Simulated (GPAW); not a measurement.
## A GW chain in GPAW: AlAs (honeycomb monolayer)

How does a plane-wave GW calculation on AlAs (honeycomb monolayer) run from the first input to the gap?

Program: GPAW 26.7.0. Level of theory: PBE and many-body steps on it, plane waves. Results are calculated unless marked as measured.

## Step 1: Starting point

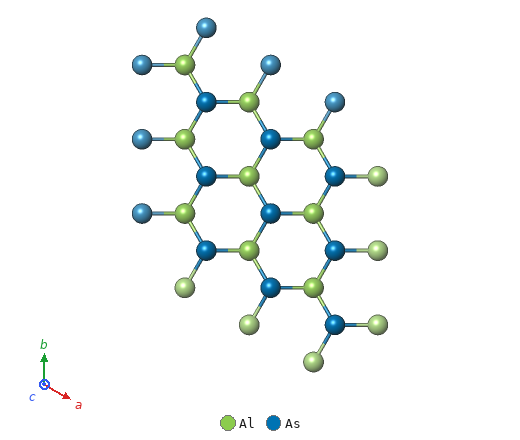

Start, viewed from above; aluminium green, arsenic blue. 3×3×1 cells are drawn. Some periodic images of atoms are drawn too.

The cell holds 2 atoms: 1 Al and 1 As. Cell: a = 3.828 Å, b = 3.828 Å, c = 11.400 Å, α = 90.0°, β = 90.0°, γ = 120.0°. Vacuum lies along c.

The start is a generated structure, not a measured one.

## Step 2: Relaxation

This step: GPAW 26.7.0; DFT, PBE, plane waves, PAW.

Gaps follow bond lengths, so the structure is brought to rest first.

Input file run.py:

```python
import json
import numpy as np
from gpaw.mpi import world
from ase import Atoms
from ase.constraints import FixSymmetry
from ase.filters import FrechetCellFilter
from ase.optimize import BFGS
from gpaw import GPAW, PW, FermiDirac

atoms = Atoms(['Al', 'As'],
    cell=[[3.8276449288, 0.0000000000, 0.0000000000],
      [-1.9138224644, 3.3148377450, 0.0000000000],
      [0.0000000000, 0.0000000000, 11.4000000000]],
    scaled_positions=[[0.3333333333, 0.6666666667, 0.4824561404],
      [0.6666666667, 0.3333333333, 0.5175438596]],
    pbc=(True, True, False))
atoms.set_constraint(FixSymmetry(atoms))
atoms.calc = GPAW(mode=PW(550),
    xc='PBE',
    kpts={'size': (9, 9, 1), 'gamma': True},
    occupations=FermiDirac(0.02),
    convergence={'density': 1e-5},
    txt='relax.txt')
steps = []
opt = BFGS(FrechetCellFilter(atoms, mask=[1, 1, 0, 0, 0, 1]), logfile='bfgs.log')
opt.attach(lambda: steps.append([atoms.get_potential_energy(), atoms.cell[:], atoms.positions.copy(), atoms.get_forces()]))
converged = opt.run(fmax=0.03, steps=50)
res = {'converged': bool(converged), 'steps': steps, 'cell': atoms.cell[:], 'frac': atoms.get_scaled_positions()}

if world.rank == 0:
    with open('result.json', 'w') as f:
        json.dump(res, f, default=lambda x: x.tolist())
```

Run with:

```console
$ mpirun -n 4 gpaw python run.py
```

Numbers of over 12 decimals in the logs are rounded to 6 here.

Output:

```text
Step     Time          Energy          fmax
BFGS:    0        -8.021228        2.881341
BFGS:    1        -8.219174        1.754850
BFGS:    2        -8.351602        0.283794
BFGS:    3        -8.355792        0.035127
BFGS:    4        -8.355880        0.013845
```

Run time: 19 s. Hardware: 4 MPI ranks of Arm Neoverse V1, shared host; peak memory 0.9 GiB.

The steps of the relaxation:

```csv
step,energy less that of the first step (eV),largest force (eV/Å)
1,0.0000,0.5962
2,-0.1979,0.3554
3,-0.3304,0.0664
4,-0.3346,0.0209
5,-0.3347,0.0138
```

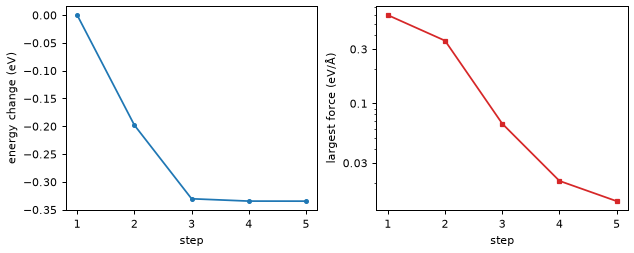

Energy and largest force along the relaxation.

The atoms that moved most (Å):

```csv
atom,dx,dy,dz,length
Al1,0.000,0.000,-0.025,0.025
As2,0.000,0.000,0.025,0.025
```

The relaxed structure:

```cif
data_structure
_symmetry_space_group_name_H-M 'P 1'
_symmetry_Int_Tables_number 1
_cell_length_a 4.0633
_cell_length_b 4.0633
_cell_length_c 11.4000
_cell_angle_alpha 90.000
_cell_angle_beta 90.000
_cell_angle_gamma 120.000
_cell_volume 163.00
loop_
_atom_site_label
_atom_site_type_symbol
_atom_site_fract_x
_atom_site_fract_y
_atom_site_fract_z
_atom_site_occupancy
Al1 Al 0.33333 0.66667 0.48029 1
As2 As 0.66667 0.33333 0.51972 1
```

## Step 3: Ground state

The ground-state density comes first.

Input file run.py:

```python
import json
import numpy as np
from gpaw.mpi import world
from ase import Atoms
from gpaw import GPAW, PW, FermiDirac

atoms = Atoms(['Al', 'As'],
    cell=[[4.0632744722, 0.0000000000, 0.0000000000],
      [-2.0316372361, 3.5188989155, 0.0000000000],
      [0.0000000000, 0.0000000000, 11.4000000000]],
    scaled_positions=[[0.3333333333, 0.6666666667, 0.4802851021],
      [0.6666666667, 0.3333333333, 0.5197158809]],
    pbc=(True, True, False))
calc = GPAW(mode=PW(450),
    xc='PBE',
    kpts={'size': (9, 9, 1), 'gamma': True},
    occupations=FermiDirac(0.001),
    nbands=-7,
    convergence={'density': 1e-6, 'bands': -3},
    maxiter=100,
    txt='gs.txt')
atoms.calc = calc
res = {'energy': atoms.get_potential_energy()}
kpts = calc.get_ibz_k_points()
res['kpts'] = kpts
res['eigenvalues'] = [calc.get_eigenvalues(kpt=k) for k in range(len(kpts))]
res['n_electrons'] = calc.get_number_of_electrons()
calc.write('gs.gpw')

if world.rank == 0:
    with open('result.json', 'w') as f:
        json.dump(res, f, default=lambda x: x.tolist())
```

Run with:

```console
$ mpirun -n 4 gpaw python run.py
```

Output:

```text
__  _  _
 | _ |_)|_||  |
 |__||  | ||/\| - 26.7.0

Input parameters:
  mode=PW(ecut=450.000000),
  convergence={'density': 1e-06, 'bands': -3},
  kpts=MonkhorstPack(size=(9, 9, 1), gamma=True),
  maxiter=100,
  nbands=-7,
  occupations=Occupations(name='fermi-dirac', width=0.001, fixmagmom=False),
  xc=XC(name='PBE')
  [... matrices ...]
Diagonalizing LCAO Hamiltonian
Converting LCAO to pw mode

        Al  As

Atoms  # Å, Bohr magnetons
|   | symbol |         x |        y |        z |    initial magnetic moments |
| 0 |     Al | -0.000000 | 2.345933 | 5.475250 | ( 0.0000,  0.0000,  0.0000) |
| 1 |     As |  2.031637 | 1.172966 | 5.924761 | ( 0.0000,  0.0000,  0.0000) |

Unit cell  # Å
| periodic |         x |        y |         z |   lengths |     angles |
|      yes |  4.063274 | 0.000000 |  0.000000 |  4.063274 |  90.000000 |
|      yes | -2.031637 | 3.518899 |  0.000000 |  4.063274 |  90.000000 |
|       no |  0.000000 | 0.000000 | 11.400000 | 11.400000 | 120.000000 |

Number of symmetries: 6
Symmetry operations  # r_c * U_cc + t_c -> r_c
|   | kind |            matrix            |
| 0 |  σ   |  1, 1, 0,  0,-1, 0,  0, 0, 1 |
| 1 |  E   |  1, 0, 0,  0, 1, 0,  0, 0, 1 |
| 2 |  C3  |  0, 1, 0, -1,-1, 0,  0, 0, 1 |
| 3 |  σ   |  0,-1, 0, -1, 0, 0,  0, 0, 1 |
| 4 |  σ   | -1, 0, 0,  1, 1, 0,  0, 0, 1 |
| 5 |  C3  | -1,-1, 0,  1, 0, 0,  0, 0, 1 |

BZ-sampling:
  Number of BZ points: 81
  Number of IBZ points: 12

  Monkhorst-Pack size: [9, 9, 1]
  Monkhorst-Pack shift: [0, 0, 0]

K-points  # in reciprocal-cell coordinates
|     |                                coordinates |     weight |
|   0 | (  0.00000000,   0.00000000,   0.00000000) | 0.01234568 |
|   1 | (  0.11111111,   0.00000000,   0.00000000) | 0.07407407 |
|   2 | (  0.22222222,  -0.11111111,   0.00000000) | 0.07407407 |
|   3 | (  0.22222222,   0.00000000,   0.00000000) | 0.07407407 |
|   4 | (  0.33333333,  -0.11111111,   0.00000000) | 0.14814815 |
|   5 | (  0.33333333,   0.00000000,   0.00000000) | 0.07407407 |
|   6 | (  0.33333333,   0.33333333,   0.00000000) | 0.02469136 |
|   7 | (  0.44444444,  -0.22222222,   0.00000000) | 0.07407407 |
|   8 | (  0.44444444,  -0.11111111,   0.00000000) | 0.14814815 |
|   9 | (  0.44444444,   0.00000000,   0.00000000) | 0.07407407 |
| ... |                                            |            |
|  11 | (  0.44444444,   0.44444444,   0.00000000) | 0.07407407 |

Plane wave coefficients: 3561
Cutoff: 450.000000 eV

Spin-components: 1 (collinear spins)
Bands:           11
Projectors:      10
Spin-degeneracy: 2
Datatype:        complex128

  Storage: CPU
  Wave functions: 7_267_392 bytes (1_816_848 per core)
  Projectors: 13_874_112 bytes (3_468_528 per core)
  [... matrices ...]
Parallelization:
  kpt:    4
  domain: 1
  band:   1

Density:
  Valence electrons: 8.0
  Components: 1
  Grid points: [20 20 56]
  Charge: 0.0  # |e|

Potential:
  Grid points: [20 20 56]

species:
  Al:
    name:    Aluminium
    Z:       13.0
    valence: 3
    core:    10
    charge:  0.0  # [|e|]
    compensation charges:
      type: gauss
      rc: 0.34  # [Å]
      lmax: 2
    cutoffs:
      filter: 1.91  # [Å]
      core: 2.36  # [Å]
    projectors
    | kind |    occ | energy [eV] | rcut [Å] |
    |   3s |  2.000 |      -7.753 |    1.085 |
    |   3p |  1.000 |      -2.712 |    1.085 |
    |    s |        |      19.459 |    1.085 |
    |    p |        |      24.499 |    1.085 |
    |    d |        |       0.000 |    1.085 |

    Using partial waves for Al as LCAO basis

  As:
    name:    Arsenic
    Z:       33.0
    valence: 5
    core:    28
    charge:  0.0  # [|e|]
    compensation charges:
      type: gauss
      rc: 0.33  # [Å]
      lmax: 2
    cutoffs:
      filter: 1.87  # [Å]
      core: 2.96  # [Å]
    projectors
    | kind |    occ | energy [eV] | rcut [Å] |
    |   4s |  2.000 |     -14.487 |    1.058 |
    |   4p |  3.000 |      -5.196 |    1.058 |
    |    s |        |      12.725 |    1.058 |
    |    p |        |      22.016 |    1.058 |
    |    d |        |       0.000 |    1.058 |

    Using partial waves for As as LCAO basis

Reference energy: -68106.396865  # eV

eigensolver:
  PPCG
  Converge bands: -3
  niter=2

density mixing:
  MSR1-Mixer
  Pratt-step length: 0.05
  Maximum mixing coefficient: 0.75
  Old densities: 10
  SVD Regularization: 0.005
  Good broyden scale: 1.0
  Trust region scale: 1.0
  Backstep threshold: 4.0
  History deletion threshold: 6.0
  Fourier metric: weight=20.0, sigma=0.015

occupation numbers:
  Fermi-Dirac:
    width: 0.0010  # eV

poisson solver:
  ecut: 3600.000000  # eV

xc functional:
  name: PBE with 2 nearest neighbor stencil

Initialization done in: 0.746 s

convergence criteria:
- Maximum integral of absolute [dens]ity change: 1e-06 electrons / valence electron
- Maximum [total energy] change in last 3 cyles: 0.0005 eV / valence electron
- Maximum integral of absolute [eigenst]ate change: 4e-08 eV^2 / valence electron
maximum number of iterations: 100

SCF iterations
|iter     |     time |      energy | eigst |  dens |
|iter:   1|  |   -8.632370 | +0.84 |       |
|iter:   2|  |   -8.576691 | -0.23 | -0.76 |
|iter:   3|  |   -8.359388 | -0.84 | -0.79 |
|iter:   4|  |   -8.356803 | -1.65 | -1.41 |
|iter:   5|  |   -8.355261 | -2.81 | -1.82 |
|iter:   6|  |   -8.355288c| -3.65 | -2.05 |
|iter:   7|  |   -8.355349c| -4.61 | -2.64 |
|iter:   8|  |   -8.355350c| -5.71 | -3.54 |
|iter:   9|  |   -8.355350c| -6.74 | -4.16 |
|iter:  10|  |   -8.355350c| -7.28 | -4.77 |
|iter:  11|  |   -8.355350c| -7.78c| -5.39 |
|iter:  12|  |   -8.355350c| -8.26c| -6.13c|

Converged in 12 steps
SCF loop duration: 2.209 s (0.184 s/step)
Energy contributions relative to reference atoms: (reference = -68106.396865)
  [... matrices ...]
Energy contributions:
  Kinetic:          14.826761
  Coulomb:         -13.661872
  Zero:             -0.009655
  External:          0.000000
  Xc:               -9.510584
  Entropy:          -0.000000
  Spinorbit:         0.000000
  ----------------------------
  Free energy:      -8.355350
  Extrapolated:     -8.355350

dipole moment: (-0.500213, 0.288792, -0.088645)  # |e|*Ang

Fermi level: -2.287
Eigenvalues  # (at kpt = [0.000, 0.000, 0.000])
| band index |      eig [eV] | occ [0-2] |
|          0 |       -13.393 |     2.000 |
|          1 |        -4.587 |     2.000 |
|          2 |        -3.131 |     2.000 |
|          3 |        -3.131 |     2.000 |
|          4 |        -0.883 |     0.000 |
|          5 |         1.177 |     0.000 |
|          6 |         2.152 |     0.000 |
|          7 |         2.152 |     0.000 |
|          8 |         2.837 |     0.000 |
|          9 |         3.353 |     0.000 |
|         10 |         5.148 |     0.000 |

Gap: 1.676 eV
Transition (v -> c):
  (s=0, k=6, n=3, [0.33, 0.33, 0.00]) -> (s=0, k=0, n=4, [0.00, 0.00, 0.00])
Direct/indirect transitions are different
Direct gap: 2.149 eV
Transition at: (s=0, k=6, n=3, [0.33, 0.33, 0.00])
vacuum-level: 2.628  # V
# Writing to gs.gpw (mode='')
  [... matrices ...]
```

The job ended after 4.8 s (4 MPI ranks; peak memory 0.68 GiB).

This step gave:

- total energy: -8.355 eV
- gap: 1.676 eV
- k of the valence top: 0.3333, 0.3333, 0
- k of the conduction bottom: 0, 0, 0
- least direct gap: 2.149 eV

The gap is indirect, with the least direct gap 0.47 eV higher.

## Step 4: Empty states on the mesh, 9×9×1 mesh, 380 bands

The sums over transitions need many empty states on a uniform mesh; this step solves for them.

Input file run.py:

```python
import json
import numpy as np
from gpaw.mpi import world
from gpaw import GPAW

calc = GPAW('gs.gpw').fixed_density(kpts={'size': (9, 9, 1), 'gamma': True},
    parallel={'domain': 1, 'band': 1},
    txt='nscf.txt')
calc.diagonalize_full_hamiltonian(nbands=380)
calc.write('full.gpw', mode='all')
res = {}
kpts = calc.get_ibz_k_points()
res['kpts'] = kpts
res['eigenvalues'] = [calc.get_eigenvalues(kpt=k) for k in range(len(kpts))]
res['n_electrons'] = calc.get_number_of_electrons()

if world.rank == 0:
    with open('result.json', 'w') as f:
        json.dump(res, f, default=lambda x: x.tolist())
```

Run with:

```console
$ mpirun -n 4 gpaw python run.py
```

Output:

```text
Diagonalizing LCAO Hamiltonian
Converting LCAO to pw mode
convergence criteria:
- Maximum integral of absolute [eigenst]ate change: 4e-08 eV^2 / valence electron
maximum number of iterations: 100

SCF iterations
|iter     |     time |      energy | eigst |  dens |
|iter:   1|  |             | +0.87 |       |
|iter:   2|  |             | -0.03 |       |
|iter:   3|  |             | -0.98 |       |
[...]
|iter:   8|  |             | -6.17 |       |
|iter:   9|  |             | -6.96 |       |
|iter:  10|  |             | -7.73c|       |
SCF steps: 10
  __  _  _
 | _ |_)|_||  |
 |__||  | ||/\| - 26.7.0

Input parameters:
  mode=PW(ecut=450.000000),
  convergence={'density': 1e-06, 'bands': -3},
  gpts=array([20, 20, 56]),
  kpts=MonkhorstPack(size=(9, 9, 1), gamma=True),
  maxiter=100,
  nbands=11,
  occupations=Occupations(name='fermi-dirac', width=0.001, fixmagmom=False),
  parallel={'domain': 1, 'band': 1},
  xc=XC(name='PBE')
Matrix size: 3511x3511
# Writing to full.gpw (mode='all')
  [... matrices ...]

timing:  # [seconds]
  Total: 114.057  # ━━━━━━━━━━━━━━━━━━━━━━━━━━━━━━━━━━━━━━━━━━━━━━━━━━━━━━━━━
```

Wall time 2 min (4 MPI ranks); peak memory 4.7 GiB.

This step gave:

* gap: 1.676 eV
* k of the valence top: 0.3333, 0.3333, 0
* k of the conduction bottom: 0, 0, 0
* least direct gap: 2.149 eV
* k points computed: 12
* lowest point of the top converged band, above the valence top: 100.7975 eV

On this mesh the gap is 1.676 eV.

(Continued in part 2 of 2.)

[Paths, hosts, dates, memory and timing lines, banners, echoed tables and standing remarks are left out of the program output.]

[Logs are printed without paths, hosts, clocks, repeated set-up lines and the standing remarks that a program may print on its own settings, such as how far it seeks lower states.]

[Runs of the session that timed out or met a known fault of the program may be left out.]

[Hosts, paths, dates, database ids (printed as entryN), source tags and the programs' standing remarks are cut or masked in the printed files.]
